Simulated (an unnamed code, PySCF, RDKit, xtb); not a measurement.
**C5H8: a search for the lowest isomer**

Task: start from the formula C5H8, draw up candidate structures, narrow them down in stages, and characterise the one that lies lowest at 200 K.

Plan: many cheap relaxations first (GFN2-xTB), then density-functional screening, relaxation at PBE0-D3(BJ)/def2-SVP, vibrations and a final energy. The numbers are computed, not measured.

4 further runs of the same task are left out: 4 set aside as unsound or not needed.

### Step 1. Candidates

All bonding patterns within simple valence rules are listed by program: one Lewis structure each, at most two rings and one unusual centre or charged pair. O–O, O–halogen and N–halogen bonds and N–N–N chains are not drawn. That gives 93 candidates, of which 2 could not be built in three dimensions.

c001 [CH]C/C=C/C; c007 CC1C[C]C1; c017 CC1=CCC1; c021 [CH]CC(=C)C; c041 [C]=CC(C)C (triplet); c047 C[C@@H]1[C][C@@H]1C (triplet); c055 C1C2CC1C2; c063 [CH]CCC=C (triplet); c065 [CH]C(=C)CC (triplet); c083 [CH]CCC=C; c091 [C]=CC(C)C; c097 CCC1=CC1; c107 [CH][C@H]1C[C@@H]1C (triplet); c109 C=CC[C]C; c128 [CH]C(=C)CC; c129 [CH]/C=C\CC (triplet); c133 C=CC1CC1; c150 [CH]C1CCC1; c163 [CH]/C=C/CC (triplet); c164 [C]=CCCC; c174 [CH]C(C)C=C; c200 C=C1CCC1; c203 [C]1CCCC1 (triplet); c238 C[C]/C=C\C; c268 C1CC12CC2; c272 [C]=C(C)CC; c295 C#CC(C)C; c304 [CH]C(C)=CC; c307 CC=C1CC1; c328 C[C@@H]1C=CC1; c337 C=CC[C]C (triplet); c339 [CH]C=C(C)C (triplet); c341 C=C/C=C/C; c346 [CH][C@@H]1C[C@@H]1C; c348 CC1[C]CC1 (triplet); c365 [CH]C/C=C\C (triplet); c374 CC1[C]CC1; c389 C[C]C1CC1; c390 C1=CCCC1; c391 [CH]C/C=C/C (triplet); and 51 more.

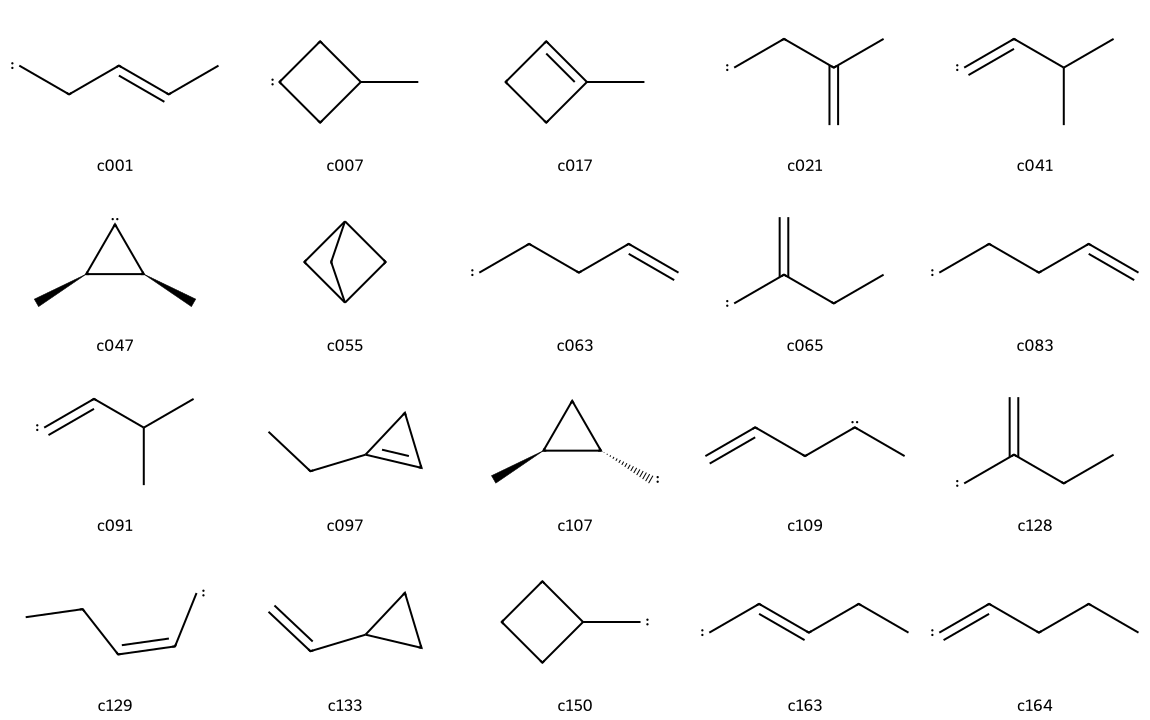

Structural formulas of the candidates (the first 20).

Candidates are built by distance geometry, with a force field where one applies, in up to four conformers (letters a to d).

### Step 2. First filter: tight binding

All 118 starts are relaxed the same way. One of them, c691a (enumerated, embedded by distance geometry and MMFF94), in full:

Contents of start.xyz:

```xyz
13
c691a
C     -2.387715    -1.754244     2.083813
C     -1.443900    -1.847322     1.173347
C     -0.540438    -1.832654     0.240311
C     -0.449674    -0.982210    -0.959323
C      0.723327    -0.067769    -0.896083
H     -3.263527    -2.381465     1.985820
H     -2.251941    -1.125753     2.937586
H      0.237975    -2.597970     0.328236
H     -1.389118    -0.341121    -1.047822
H     -0.311523    -1.548006    -1.893343
H      1.643097    -0.598834    -0.822583
H      0.731726     0.586169     0.018047
H      0.736903     0.620491    -1.767800
```

Run with:

```console
xtb start.xyz --gfn 2 --opt
```

Log, shortened:

```text
* xtb version 6.7.1
[...]
          :  # basis functions                  28          :
[...]
          :  # electrons                        28          :
[...]
          :  Hamiltonian                  GFN2-xTB          :
[...]
          :  net charge                          0          :
          :  unpaired electrons                  0          :
[...]
   *** convergence criteria satisfied after 10 iterations ***
[...]
   *** GEOMETRY OPTIMIZATION CONVERGED AFTER 13 ITERATIONS ***
[...]
   *** convergence criteria satisfied after 3 iterations ***
[...]
         ::                     SUMMARY                     ::
         :::::::::::::::::::::::::::::::::::::::::::::::::::::
         :: total energy             -14.707534280060 Eh    ::
         :: gradient norm              0.000456409215 Eh/a0 ::
         :: HOMO-LUMO gap              5.278276181751 eV    ::
         ::.................................................::
         :: SCC energy               -14.998783718453 Eh    ::
         :: -> isotropic ES            0.002771533944 Eh    ::
         :: -> anisotropic ES          0.003071603044 Eh    ::
         :: -> anisotropic XC          0.013512256574 Eh    ::
         :: -> dispersion             -0.006274121517 Eh    ::
         :: repulsion energy           0.291249438394 Eh    ::
         :: add. restraining           0.000000000000 Eh    ::
         :: total charge              -0.000000000000 e     ::
         :::::::::::::::::::::::::::::::::::::::::::::::::::::
[...]
        14        2.0000           -0.3806919             -10.3592 (HOMO)
        15                         -0.1867188              -5.0809 (LUMO)
[...]
          | TOTAL ENERGY              -14.707534280060 Eh   |
          | GRADIENT NORM               0.000456409215 Eh/α |
          | HOMO-LUMO GAP               5.278276181751 eV   |
           -------------------------------------------------
[...]
```

### Step 3. What the search left

118 of the 118 relaxations converged; 11 ended on a minimum already found. 107 distinct structures remain, the lowest 22 here:

```csv
label,start,SMILES after,spin,energy (kcal/mol)
c390a,drawn,C1=CCCC1,singlet,0.0
c200a,drawn,C=C1CCC1,singlet,15.1
c959a,drawn,C1C[C@H]2C[C@@H]12,singlet,16.2
c017a,drawn,CC1=CCC1,singlet,19.1
c328a,drawn,C[C@@H]1C=CC1,singlet,22.1
c133a,drawn,C=CC1CC1,singlet,22.8
c341a,drawn,C=C/C=C/C,singlet,22.9
c268a,drawn,C1CC12CC2,singlet,23.3
c513a,drawn,C=CC(=C)C,singlet,24.0
c554a,drawn,C=C/C=C\C,singlet,24.6
c653a,drawn,CC#CCC,singlet,24.7
c307a,drawn,CC=C1CC1,singlet,26.5
c055a,drawn,C1C2CC1C2,singlet,28.3
c451a,drawn,C=C1C[C@@H]1C,singlet,28.3
c667a,drawn,C=C=C(C)C,singlet,29.9
c295a,drawn,C#CC(C)C,singlet,30.3
c923a,drawn,CC=C=CC,singlet,30.6
c412b,drawn,C=CCC=C,singlet,30.7
c412a,drawn,C=CCC=C,singlet,30.7
c860a,drawn,C#CCCC,singlet,31.1
c691a,drawn,C=C=CCC,singlet,33.2
c427a,drawn,C[C@]12C[C@H]1C2,singlet,34.6
```

GFN2-xTB has no spin polarisation, so it can't rank spin states and is rough for open shells.

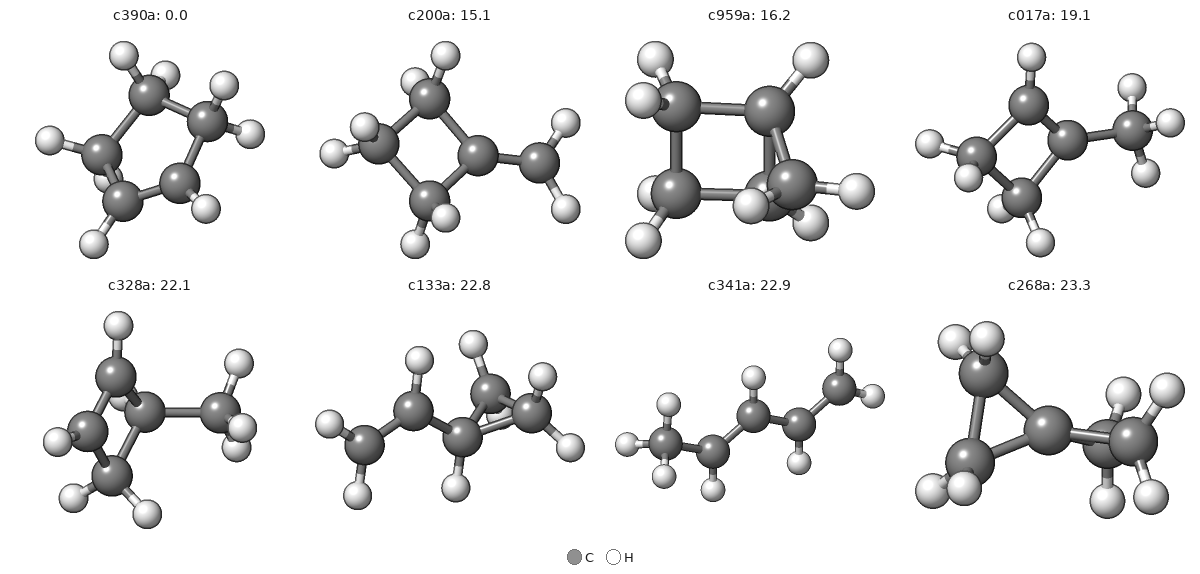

The 8 lowest minima that did not fall apart, with their GFN2-xTB energies in kcal/mol.

### Step 4. Single points on the low minima

A choice of the minima (the low ones first, few conformers of a pattern, up to a cap) and the lowest that fell apart get a single point at r2SCAN-D4/def2-SVP on the tight-binding geometry, and one at HF/STO-3G for comparison. The lowest singlets are also tried as triplets at the same geometry (label ending in t). Within 40 kcal/mol but not screened, among others: c923a, c412b, c412a, c860a, c691a, c427a, c001a, c915a. The first, c390a:

Contents of input.yaml:

```yaml
crystal:
  periodic: [false, false, false]
  atoms:
    - {symbol: C, position_ang: [-1.925579, -0.869266, 0.389178]}
    - {symbol: C, position_ang: [-1.214028, -1.627049, 1.203935]}
    - {symbol: C, position_ang: [0.229347, -1.687224, 0.800530]}
    - {symbol: C, position_ang: [0.232077, -1.066959, -0.607207]}
    - {symbol: C, position_ang: [-1.088246, -0.283178, -0.708749]}
    - {symbol: H, position_ang: [-2.975533, -0.647994, 0.475102]}
    - {symbol: H, position_ang: [-1.575955, -2.139325, 2.079160]}
    - {symbol: H, position_ang: [0.833255, -1.100106, 1.498564]}
    - {symbol: H, position_ang: [0.619046, -2.706293, 0.805804]}
    - {symbol: H, position_ang: [0.243057, -1.860602, -1.355096]}
    - {symbol: H, position_ang: [1.100622, -0.433310, -0.776521]}
    - {symbol: H, position_ang: [-0.935332, 0.784904, -0.528203]}
    - {symbol: H, position_ang: [-1.557765, -0.387334, -1.687876]}
basis:
  gaussian:
    orbitals: def2-SVP
hamiltonian:
  xc: r2scan
  dispersion: d4
scf:
  lower_state_search: off
```

Run with:

```console
dft run input.yaml --threads 2 --pin off --max-ram 4350MiB --events-out events.jsonl --progress --plain --runs-dir runs
```

Log, shortened:

```text
Warning: RAYON_NUM_THREADS=2 ignored (pool sized by the plan → 2); use --threads N
Functional definition: r2SCAN
  name "r2SCAN"
[...]
1254 factors; their error is unknown
[...]
mean field -5307.71996268 eV, -195.0551109268 hartree, gradient 5.3e-6 eV, S^2 0.000000; 0 other end points of the search recorded, 0 dependent functions left out
reference -5307.71997283 eV, -195.0551112997 hartree; 19, 19 occupied and 91, 91 virtual orbitals, 1254 factors
Total energy: -5307.78438848 eV, -195.0574785310 hartree
Checks for a lower state left out: stability, starts, cluster_reference, orbital_swaps, neighbouring_geometries, increment
```

Wall time 1.5 s (2 threads of Arm Neoverse V2, shared host).

Relative energies in kcal/mol, each column from its lowest structure that stays in one piece:

```csv
label,SMILES,spin,GFN2-xTB,HF/STO-3G,r2SCAN-D4/def2-SVP
c390a,C1=CCCC1,singlet,0.0,0.0,0.0
c341a,C=C/C=C/C,singlet,22.9,42.4,12.5
c513a,C=CC(=C)C,singlet,24.0,44.0,13.0
c554a,C=C/C=C\C,singlet,24.6,44.1,13.7
c133a,C=CC1CC1,singlet,22.8,42.2,21.4
c200a,C=C1CCC1,singlet,15.1,24.7,21.7
c017a,CC1=CCC1,singlet,19.1,28.5,21.7
c328a,C[C@@H]1C=CC1,singlet,22.1,31.7,24.2
c667a,C=C=C(C)C,singlet,29.9,51.0,24.2
c653a,CC#CCC,singlet,24.7,35.1,26.2
c959a,C1C[C@H]2C[C@@H]12,singlet,16.2,26.3,26.2
c307a,CC=C1CC1,singlet,26.5,47.4,28.5
c451a,C=C1C[C@@H]1C,singlet,28.3,48.9,29.5
c268a,C1CC12CC2,singlet,23.3,42.1,30.6
c295a,C#CC(C)C,singlet,30.3,42.1,32.2
c055a,C1C2CC1C2,singlet,28.3,36.0,39.1
c341at,C=C/C=C/C,triplet,–,–,83.4
c513at,C=CC(=C)C,triplet,–,–,85.6
c390at,C1=CCCC1,triplet,–,–,96.3
```

### Step 5. Refinement at PBE0-D3(BJ)/def2-SVP

4 candidates are relaxed at PBE0-D3(BJ)/def2-SVP (chosen among the lowest in one piece). The first, c390a:

input.yaml, as its differences from that of step 4:

```diff
@@ -20,5 +20,7 @@
 hamiltonian:
-  xc: r2scan
-  dispersion: d4
+  xc: {name: PBE0}
+  dispersion: d3bj
 scf:
-  lower_state_search: off
+  lower_state_search: "off"
+relax:
+  f_tol: 0.003
```

Run with:

```console
dft run input.yaml --threads 2 --pin off --max-ram 4350MiB --events-out events.jsonl --progress --plain --runs-dir runs
```

Log, shortened:

```text
Warning: RAYON_NUM_THREADS=2 ignored (pool sized by the plan → 2); use --threads N
[...]
Functional definition: PBE0
  name "PBE0"
[...]
1279 factors; integrals over basis functions are off by at most 3.2e-4 eV
[...]
mean field -5304.77344312 eV, -194.9468283300 hartree, gradient 5.4e-6 eV, S^2 0.000000; 0 other end points of the search recorded, 0 dependent functions left out
[...]
Atom 9 at     0.188076    -1.900436    -1.344135 Å, force     0.000323     0.000001    -0.000201 eV/Å
Atom 10 at     1.120864    -0.482980    -0.840049 Å, force    -0.000117    -0.000173    -0.000086 eV/Å
Atom 11 at    -0.917295     0.805811    -0.491600 Å, force    -0.000089    -0.000050    -0.000024 eV/Å
Atom 12 at    -1.540890    -0.313523    -1.704528 Å, force     0.000040     0.000095    -0.000110 eV/Å
Dipole moment:     0.033298     0.020128    -0.010336 e Å
Checks for a lower state left out: stability, starts, cluster_reference, orbital_swaps, neighbouring_geometries, increment
```

It took 17 s on 2 threads of Arm Neoverse V2, shared host.

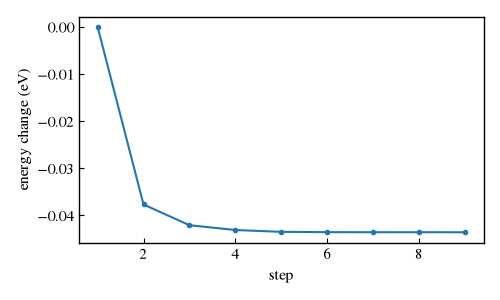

Energy along the run, all evaluated steps.

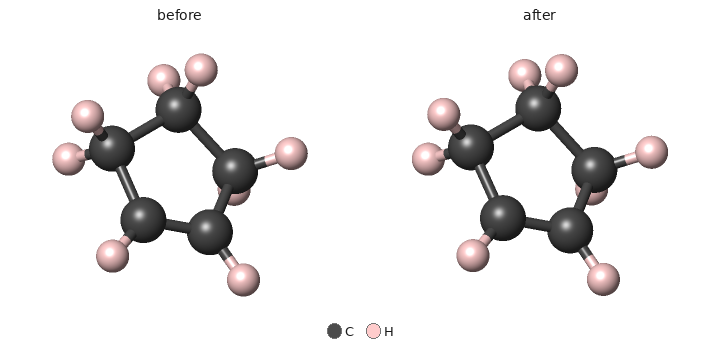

Before and after, at one scale.

After the run. Bond lengths: C1–C2 1.337 Å, C2–C3 1.504 Å, C3–C4 1.539 Å, C1–C5 1.504 Å, C4–C5 1.539 Å, C1–H6 1.093 Å, C2–H7 1.093 Å, C3–H8 1.107 Å, C3–H9 1.102 Å, C4–H10 1.102 Å, C4–H11 1.100 Å, C5–H12 1.107 Å, C5–H13 1.102 Å. Some angles: C1–C2–C3 111.7°, C2–C1–C5 111.7°, C2–C3–C4 102.9°, C3–C4–C5 105.4°, C1–C5–C4 102.9°, C1–C2–H7 125.0°, C3–C2–H7 123.3°, C2–C1–H6 125.0°, C5–C1–H6 123.3°, C2–C3–H8 110.1°.

### Step 6. Ranking at PBE0-D3(BJ)/def2-SVP

```csv
label,spin,r2SCAN-D4/def2-SVP (kcal/mol),"PBE0-D3(BJ)/def2-SVP, relaxed (kcal/mol)",time
c390a,singlet,0.0,0.0,17 s
c341a,singlet,12.5,15.7,13 s
c513a,singlet,13.0,16.4,12 s
c554a,singlet,13.7,16.8,11 s
```

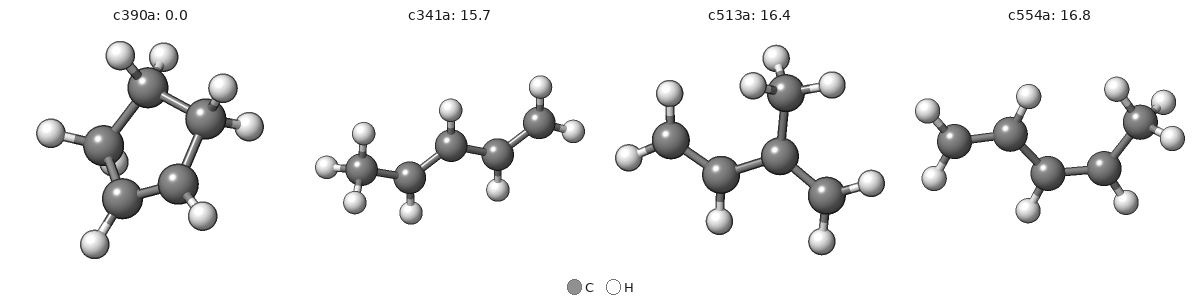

The relaxed structures, with energies at PBE0-D3(BJ)/def2-SVP in kcal/mol.

### Step 7. Harmonic analysis of the finalists

The lowest few in one piece go on as finalists (c554a drops out). Harmonic vibrations at PBE0-D3(BJ)/def2-SVP test each finalist and give the zero-point energy and the thermal terms. The first, c390a:

Contents of input.yaml:

```yaml
crystal:
  periodic: [false, false, false]
  atoms:
    - {symbol: C, position_ang: [-1.934439, -0.882897, 0.371353]}
    - {symbol: C, position_ang: [-1.214600, -1.649902, 1.196180]}
    - {symbol: C, position_ang: [0.238449, -1.673714, 0.807796]}
    - {symbol: C, position_ang: [0.224750, -1.078369, -0.611669]}
    - {symbol: C, position_ang: [-1.080760, -0.268025, -0.703802]}
    - {symbol: H, position_ang: [-3.002765, -0.678029, 0.479137]}
    - {symbol: H, position_ang: [-1.608266, -2.163692, 2.077064]}
    - {symbol: H, position_ang: [0.829663, -1.055735, 1.510251]}
    - {symbol: H, position_ang: [0.682178, -2.682245, 0.842624]}
    - {symbol: H, position_ang: [0.188076, -1.900436, -1.344135]}
    - {symbol: H, position_ang: [1.120864, -0.482980, -0.840049]}
    - {symbol: H, position_ang: [-0.917295, 0.805811, -0.491600]}
    - {symbol: H, position_ang: [-1.540890, -0.313523, -1.704528]}
basis:
  gaussian: {orbitals: def2-SVP}
hamiltonian: {xc: {name: PBE0}, dispersion: d3bj}
phonons: {}
scf: {lower_state_search: off}
```

Run with:

```console
dft run input.yaml --threads 2 --pin off --max-ram 4350MiB --events-out events.jsonl --progress --plain --runs-dir runs
```

Log, shortened:

```text
Warning: RAYON_NUM_THREADS=2 ignored (pool sized by the plan → 2); use --threads N
[... 2 set-up lines as earlier in the session ...]
[...]
1280 factors; integrals over basis functions are off by at most 3.6e-4 eV
[...]
mean field -5304.81788917 eV, -194.9484616924 hartree, gradient 4.8e-6 eV, S^2 0.000000; 0 other end points of the search recorded, 0 dependent functions left out
[...]
Atom 12 at    -1.540890    -0.313523    -1.704528 Å, force     0.000043     0.000097    -0.000108 eV/Å
Dipole moment:     0.033298     0.020128    -0.010336 e Å
Vibrations: 164.06 395.52 598.79 717.80 780.59 829.75 892.98 931.19 932.78 981.59 995.05 1051.46 1057.20 1115.94 1140.09 1220.11 1226.64 1290.62 1321.30 1333.76 1380.59 1448.20 1454.46 1476.07 1715.25 3033.66 3035.26 3077.65 3099.04 3102.40 3142.18 3207.95 3232.48 cm⁻¹, zero-point energy [...]
Checks for a lower state left out: stability, starts, cluster_reference, orbital_swaps, neighbouring_geometries, increment
```

Wall time 2.1 min (2 threads of Arm Neoverse V2, shared host).

### Step 8. Zero-point energy and free-energy terms

At 200 K and 1 atm, ideal gas, rigid rotor and harmonic oscillator:

| label | SMILES | spin | point group | lowest mode (cm⁻¹) | zero-point (kcal/mol) | G − E (kcal/mol) |
| --- | --- | --- | --- | --- | --- | --- |
| c390a | C1=CCCC1 | singlet | Cs | 164 | 73.5 | 62.8 |
| c341a | C=C/C=C/C | singlet | Cs | 138 | 71.2 | 60.1 |
| c513a | C=CC(=C)C | singlet | Cs | 165 | 71.3 | 60.4 |

### Step 9. Energies at the top level

Each finalist gets a single point at CCSD(T)/def2-SVP + MP2/def2-TZVPP - MP2/def2-SVP.

c390a, CCSD(T)/def2-SVP:

input.yaml, as its differences from that of step 7:

```diff
@@ -18,4 +18,2 @@
   gaussian: {orbitals: def2-SVP}
-hamiltonian: {xc: {name: PBE0}, dispersion: d3bj}
-phonons: {}
-scf: {lower_state_search: off}
+correlation: {method: ccsd_t, frozen_orbitals: {C: 1, H: 0}}
```

Run with:

```console
dft run input.yaml --threads 2 --pin off --max-ram 4350MiB --events-out events.jsonl --progress --plain --runs-dir runs
```

Log, shortened:

```text
Warning: RAYON_NUM_THREADS=2 ignored (pool sized by the plan → 2); use --threads N
Functional definition: HF
  name "HF"
[...]
1146 factors; integrals over basis functions are off by at most 1.5e-3 eV
[...]
mean field -5274.56732695 eV, -193.8367740354 hartree, gradient 1.3e-6 eV, S^2 0.000000; 0 other end points of the search recorded, 0 dependent functions left out
5 core orbitals not correlated: weight in the atoms' cores, before any rotation towards them, 1.000 or more for the frozen orbitals, at most 0.000 for the correlated occupied ones
reference -5274.56732695 eV, -193.8367740354 hartree; 14, 14 occupied and 91, 91 virtual orbitals, 1146 factors
second order -18.65633841 eV of doubles, -0.00000000 eV of singles
cycle   1  -19.54349005 eV  change   -8.9e-1 eV  update   8.8e-2
[...]
cycle   8  -20.15507232 eV  change   -4.2e-6 eV  update   1.8e-5
perturbative correction -0.70734599 eV, -0.0259944859 hartree
Total energy: -5295.42974527 eV, -194.6034537676 hartree
```

Wall time 8.4 s (2 threads of Arm Neoverse V2, shared host).

### Step 10. c390a at MP2/def2-TZVPP

input.yaml, as its differences from that of step 9:

```diff
@@ -17,3 +17,4 @@
 basis:
-  gaussian: {orbitals: def2-SVP}
-correlation: {method: ccsd_t, frozen_orbitals: {C: 1, H: 0}}
+  gaussian: {orbitals: def2-TZVPP}
+magnetization: {spin_polarized: false, initial_magnetization: 0}
+correlation: {method: mp2, frozen_orbitals: {C: 1, H: 0}}
```

Run with:

```console
dft run input.yaml --threads 2 --pin off --max-ram 4350MiB --events-out events.jsonl --progress --plain --runs-dir runs
```

Log, shortened:

```text
Warning: RAYON_NUM_THREADS=2 ignored (pool sized by the plan → 2); use --threads N
[... 2 set-up lines as earlier in the session ...]
[...]
1568 factors; integrals over basis functions are off by at most 1.0e-3 eV
[...]
mean field -5280.29199686 eV, -194.0471517740 hartree, gradient 2.5e-6 eV, S^2 0.000000; 0 other end points of the search recorded, 0 dependent functions left out
5 core orbitals not correlated: weight in the atoms' cores, before any rotation towards them, 1.000 or more for the frozen orbitals, at most 0.000 for the correlated occupied ones
reference -5280.29199686 eV, -194.0471517740 hartree; 14, 14 occupied and 248, 248 virtual orbitals, 1568 factors
second order -22.65570424 eV of doubles, -0.00000000 eV of singles
Total energy: -5302.94770109 eV, -194.8797335481 hartree
```

It took 5.1 s on 2 threads of Arm Neoverse V2, shared host; peak memory 0.71 GiB.

(Part 1 of 2 ends here.)
